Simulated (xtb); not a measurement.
GeBPH6: calculation of the molecule and its ions

The run: calculation of the molecule and its ions of GeBPH6. Method and program: GFN2-xTB (xtb 6.7.1).

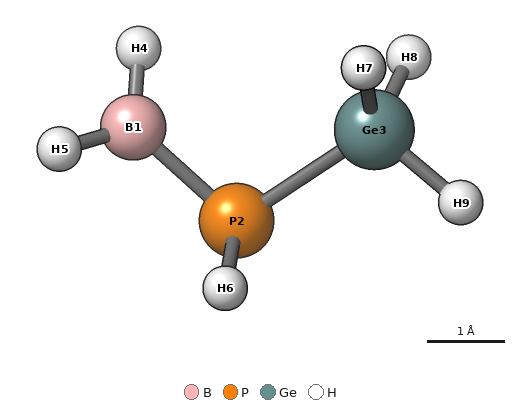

The structure as given in the input (ball-and-stick view, seen at a tilt; atoms are numbered from 1 in the order of the input). Sticks mark near contacts.

Input (input.sdf)
```

     RDKit          3D

  9  8  0  0  0  0  0  0  0  0999 V2000
   -0.8385    0.8096   -1.3958 B   0  0  0  0  0  0  0  0  0  0  0  0
   -0.6926    0.9127    0.4379 P   0  0  0  0  0  0  0  0  0  0  0  0
    0.3261   -1.0715    0.9153 Ge  0  0  0  0  0  4  0  0  0  0  0  0
   -1.4201   -0.0915   -1.8654 H   0  0  0  0  0  0  0  0  0  0  0  0
   -0.4619    1.6806   -2.0774 H   0  0  0  0  0  0  0  0  0  0  0  0
    0.5286    1.8068    0.6128 H   0  0  0  0  0  0  0  0  0  0  0  0
    1.4705   -1.5097    0.0395 H   0  0  0  0  0  0  0  0  0  0  0  0
   -0.6744   -2.1876    0.8942 H   0  0  0  0  0  0  0  0  0  0  0  0
    0.8744   -0.9994    2.3118 H   0  0  0  0  0  0  0  0  0  0  0  0
  2  1  1  0
  3  2  1  0
  4  1  1  0
  5  1  1  0
  6  2  1  0
  7  3  1  0
  8  3  1  0
  9  3  1  0
M  END
$$$$
```

Run on 1 thread of Intel Xeon (Granite Rapids), 176 GiB of memory available, shared host.

Run as:
```bash
xtb --cma --json --gfn 2 --vomega -- input.sdf > out.txt 2> xtb.err
```

What the program printed
```
* xtb version 6.7.1
   ID    Z sym.   atoms
    1    5 B      1
    2   15 P      2
    3   32 Ge     3
    4    1 H      4-9

           -------------------------------------------------
          |                Calculation Setup                |
           -------------------------------------------------

          program call               : xtb --cma --json --gfn 2 --vomega -- input.sdf
          coordinate file            : input.sdf
          omp threads                :                     1

           -------------------------------------------------
          |                 G F N 2 - x T B                 |
           -------------------------------------------------

      * Hamiltonian:
        H0-scaling (s, p, d)           1.850000    2.230000    2.230000
        zeta-weighting                 0.500000
      * Dispersion:
        s8                             2.700000
        a1                             0.520000
        a2                             5.000000
        s9                             5.000000
      * Repulsion:
        kExp                           1.500000    1.000000
        rExp                           1.000000
      * Coulomb:
        alpha                          2.000000
        third order                    shell-resolved
        anisotropic                    true
        a3                             3.000000
        a5                             4.000000
        cn-shift                       1.200000
        cn-exp                         4.000000
        max-rad                        5.000000

          ...................................................
          :                      SETUP                      :
          :.................................................:
          :  # basis functions                  30          :
          :  # atomic orbitals                  28          :
          :  # shells                           14          :
          :  # electrons                        18          :
          :  max. iterations                   250          :
          :  Hamiltonian                  GFN2-xTB          :
          :  restarted?                      false          :
          :  GBSA solvation                  false          :
          :  PC potential                    false          :
          :  electronic temp.          300.0000000     K    :
          :  accuracy                    1.0000000          :
          :  -> integral cutoff          0.2500000E+02      :
          :  -> integral neglect         0.1000000E-07      :
          :  -> SCF convergence          0.1000000E-05 Eh   :
          :  -> wf. convergence          0.1000000E-03 e    :
          :  Broyden damping             0.4000000          :
          :  net charge                          0          :
          :  unpaired electrons                  0          :
          ...................................................

 iter      E             dE          RMSdq      gap      omega  full diag
   1     -8.4954088 -0.849541E+01  0.101E+01    4.30       0.0  T
   2     -8.5051591 -0.975028E-02  0.123E+01    2.08       1.0  T
   3     -8.7676947 -0.262536E+00  0.465E+00    3.14       1.0  T
   4     -8.7415035  0.261911E-01  0.461E+00    2.57       1.0  T
   5     -8.7790048 -0.375013E-01  0.720E-01    3.00       1.0  T
   6     -8.7791259 -0.121146E-03  0.331E-01    3.05       1.0  T
   7     -8.7794836 -0.357621E-03  0.140E-01    3.10       1.0  T
   8     -8.7794905 -0.698114E-05  0.362E-02    3.09       1.0  T
   9     -8.7794842  0.632127E-05  0.527E-02    3.10       1.0  T
  10     -8.7794911 -0.689565E-05  0.300E-02    3.09       1.1  T
  11     -8.7794930 -0.193130E-05  0.762E-03    3.09       4.4  T
  12     -8.7794932 -0.120556E-06  0.139E-03    3.09      23.9  T
  13     -8.7794932 -0.507861E-08  0.579E-04    3.09      57.6  T
  14     -8.7794932 -0.617764E-10  0.270E-04    3.09     123.7  T

   *** convergence criteria satisfied after 14 iterations ***

         #    Occupation            Energy/Eh            Energy/eV
      -------------------------------------------------------------
         1        2.0000           -0.6499300             -17.6855
       ...           ...                  ...                  ...
         3        2.0000           -0.5036708             -13.7056
         4        2.0000           -0.4613339             -12.5535
         5        2.0000           -0.4469254             -12.1615
         6        2.0000           -0.4441611             -12.0862
         7        2.0000           -0.4283397             -11.6557
         8        2.0000           -0.4097392             -11.1496
         9        2.0000           -0.3839569             -10.4480 (HOMO)
        10                         -0.2703989              -7.3579 (LUMO)
        11                         -0.1965978              -5.3497
        12                         -0.1589646              -4.3256
        13                         -0.1253586              -3.4112
        14                         -0.1051026              -2.8600
       ...                                ...                  ...
        28                          1.1892858              32.3621
      -------------------------------------------------------------
                  HL-Gap            0.1135580 Eh            3.0901 eV
             Fermi-level           -0.3271779 Eh           -8.9030 eV

 SCC (total)                   0 d,  0 h,  0 min,  0.004 sec
 SCC setup                      ...        0 min,  0.000 sec (  1.435%)
 Dispersion                     ...        0 min,  0.000 sec (  0.666%)
 classical contributions        ...        0 min,  0.000 sec (  0.271%)
 integral evaluation            ...        0 min,  0.001 sec ( 15.614%)
 iterations                     ...        0 min,  0.002 sec ( 53.301%)
 molecular gradient             ...        0 min,  0.001 sec ( 26.715%)
 printout                       ...        0 min,  0.000 sec (  1.439%)

         :::::::::::::::::::::::::::::::::::::::::::::::::::::
         ::                     SUMMARY                     ::
         :::::::::::::::::::::::::::::::::::::::::::::::::::::
         :: total energy              -8.717319120362 Eh    ::
         :: gradient norm              0.044734062387 Eh/a0 ::
         :: HOMO-LUMO gap              3.090070470443 eV    ::
         ::.................................................::
         :: SCC energy                -8.779489802923 Eh    ::
         :: -> isotropic ES            0.016776312012 Eh    ::
         :: -> anisotropic ES          0.002698215056 Eh    ::
         :: -> anisotropic XC          0.002848275020 Eh    ::
         :: -> dispersion             -0.005163946139 Eh    ::
         :: repulsion energy           0.062170682561 Eh    ::
         :: add. restraining           0.000000000000 Eh    ::
         :: total charge               0.000000000000 e     ::
         :::::::::::::::::::::::::::::::::::::::::::::::::::::

           -------------------------------------------------
          |        vertical delta SCC IP calculation        |
           -------------------------------------------------

 iter      E             dE          RMSdq      gap      omega  full diag
   1     -8.2603778 -0.826038E+01  0.536E+00    3.09       0.0  T
   2     -8.2815100 -0.211322E-01  0.348E+00    2.78       1.0  T
   3     -8.2672708  0.142392E-01  0.292E+00    3.58       1.0  T
   4     -8.2869471 -0.196763E-01  0.106E+00    3.17       1.0  T
   5     -8.2840495  0.289761E-02  0.157E+00    3.15       1.0  T
   6     -8.2864463 -0.239682E-02  0.107E+00    3.19       1.0  T
   7     -8.2881462 -0.169990E-02  0.339E-01    3.13       1.0  T
   8     -8.2882227 -0.764771E-04  0.103E-01    3.13       1.0  T
   9     -8.2882488 -0.260656E-04  0.392E-02    3.13       1.0  T
  10     -8.2882486  0.124128E-06  0.262E-02    3.13       1.3  T
  11     -8.2882492 -0.542822E-06  0.115E-03    3.13      28.9  T
  12     -8.2882492 -0.142946E-08  0.389E-04    3.13      85.7  T
  13     -8.2882492 -0.347988E-10  0.155E-04    3.13     214.5  T
     SCC iter.                  ...        0 min,  0.001 sec
     gradient                   ...        0 min,  0.001 sec
------------------------------------------------------------------------
empirical IP shift (eV):    4.8455
delta SCC IP (eV):    8.5219
------------------------------------------------------------------------
           -------------------------------------------------
          |        vertical delta SCC EA calculation        |
           -------------------------------------------------

 iter      E             dE          RMSdq      gap      omega  full diag
   1     -8.7350539 -0.873505E+01  0.755E+00    2.44       0.0  T
   2     -8.6957590  0.392949E-01  0.744E+00    0.46       1.0  T
   3     -8.8944198 -0.198661E+00  0.588E+00    1.11       1.0  T
   4     -8.8961521 -0.173232E-02  0.396E+00    1.22       1.0  T
   5     -8.9052124 -0.906033E-02  0.401E+00    0.80       1.0  T
   6     -8.9145590 -0.934661E-02  0.312E+00    0.75       1.0  T
   7     -8.9155299 -0.970830E-03  0.244E+00    0.63       1.0  T
   8     -8.9232269 -0.769699E-02  0.129E+00    0.45       1.0  T
   9     -8.9233249 -0.980104E-04  0.122E+00    0.44       1.0  T
  10     -8.9241067 -0.781820E-03  0.459E-01    0.33       1.0  T
  11     -8.9241408 -0.341596E-04  0.239E-01    0.32       1.0  T
  12     -8.9241578 -0.170050E-04  0.902E-02    0.29       1.0  T
  13     -8.9241609 -0.309804E-05  0.256E-02    0.30       1.3  T
  14     -8.9241612 -0.290755E-06  0.771E-03    0.30       4.3  T
  15     -8.9241612 -0.558911E-08  0.346E-03    0.30       9.6  T
  16     -8.9241612 -0.617766E-08  0.807E-04    0.30      41.3  T
  17     -8.9241612 -0.351942E-09  0.219E-04    0.30     152.4  T
     SCC iter.                  ...        0 min,  0.002 sec
     gradient                   ...        0 min,  0.001 sec
------------------------------------------------------------------------
empirical EA shift (eV):    4.8455
delta SCC EA (eV):   -0.9089
------------------------------------------------------------------------

------------------------------------------------------------------------
Calculation of global electrophilicity index (IP+EA)²/(8·(IP-EA))
Global electrophilicity index (eV):    0.7682
------------------------------------------------------------------------
           -------------------------------------------------
          |                Property Printout                |
           -------------------------------------------------

    * Orbital Energies and Occupations

         #    Occupation            Energy/Eh            Energy/eV
      -------------------------------------------------------------
         1        2.0000           -0.4492922             -12.2259
         2        2.0000           -0.4192536             -11.4085
         3        2.0000           -0.2846457              -7.7456
         4        2.0000           -0.2818135              -7.6685
         5        2.0000           -0.2769136              -7.5352
         6        2.0000           -0.2532877              -6.8923
         7        2.0000           -0.2138092              -5.8180
         8        2.0000           -0.2085737              -5.6756
         9        2.0000           -0.1731413              -4.7114
        10        0.9968           -0.0240383              -0.6541 (HOMO)
        11        0.0032           -0.0131399              -0.3576 (LUMO)
        12                          0.0279980               0.7619
        13                          0.0525342               1.4295
        14                          0.0805473               2.1918
        15                          0.1096503               2.9837
        16                          0.1797837               4.8922
        17                          0.2069004               5.6300
        18                          0.2262531               6.1567
        19                          0.3001955               8.1687
        20                          0.3744635              10.1897
        21                          0.4162693              11.3273
       ...                                ...                  ...
        28                          1.3664109              37.1819
      -------------------------------------------------------------
                  HL-Gap            0.0108984 Eh            0.2966 eV
             Fermi-level           -0.0585894 Eh           -1.5943 eV

     #   Z          covCN         q      C6AA      α(0)
     1   5 B        2.836     0.164    18.778     7.237
     2  15 P        2.862    -0.448   182.025    24.246
     3  32 Ge       3.758     0.120   169.316    23.357
     4   1 H        0.939    -0.228    13.164     5.673
     5   1 H        0.940    -0.219    12.313     5.486
     6   1 H        0.961    -0.090     5.206     3.566
     7   1 H        0.937    -0.091     5.253     3.583
     8   1 H        0.938    -0.096     5.408     3.636
     9   1 H        0.937    -0.112     6.007     3.832

 Mol. C6AA /au·bohr⁶  :       2231.821864
 Mol. C8AA /au·bohr⁸  :      95839.439647
 Mol. α(0) /au        :         80.614940

Wiberg/Mayer (AO) data.
largest (>0.10) Wiberg bond orders for each atom

 ---------------------------------------------------------------------------
     #   Z sym  total        # sym  WBO       # sym  WBO       # sym  WBO
 ---------------------------------------------------------------------------
     1   5 B    3.194 --     2 P    1.186     5 H    0.927     4 H    0.918
                             3 Ge   0.123
     2  15 P    3.260 --     1 B    1.186     3 Ge   0.960     6 H    0.918
     3  32 Ge   3.702 --     2 P    0.960     8 H    0.864     9 H    0.858
                             7 H    0.851     1 B    0.123
     4   1 H    0.948 --     1 B    0.918
     5   1 H    0.951 --     1 B    0.927
     6   1 H    0.991 --     2 P    0.918
     7   1 H    0.991 --     3 Ge   0.851
     8   1 H    0.991 --     3 Ge   0.864
     9   1 H    0.986 --     3 Ge   0.858
 ---------------------------------------------------------------------------

molecular dipole:
                 x           y           z       tot (Debye)
 q only:       -1.329       0.724      -0.186
   full:       -1.148       0.960      -0.228       3.848
molecular quadrupole (traceless):
                xx          xy          yy          xz          yz          zz
 q only:       -6.687      -0.907       2.304      -0.582      -2.008       4.383
  q+dip:       -9.014      -0.438       1.940      -1.894      -1.164       7.075
   full:       -7.788      -0.343       0.567      -1.625      -0.935       7.221

           -------------------------------------------------
          | TOTAL ENERGY               -8.861987197676 Eh   |
          | GRADIENT NORM               0.053355082340 Eh/α |
          | HOMO-LUMO GAP               0.296559964932 eV   |
           -------------------------------------------------

------------------------------------------------------------------------
------------------------------------------------------------------------
 total:
 *  cpu-time:     0 d,  0 h,  0 min,  0.016 sec
 * ratio c/w:     0.999 speedup
 SCF:
 *  cpu-time:     0 d,  0 h,  0 min,  0.010 sec
 * ratio c/w:     0.999 speedup
```

Standard error
```
normal termination of xtb
```

Summary

| quantity | value |
| --- | --- |
| outcome | converged |
| electrons treated | 18 |
| total energy | −8.717319 hartree |
| dispersion energy | −0.005164 hartree |
| basis functions | 30 |
| peak memory | 0.074 GiB |
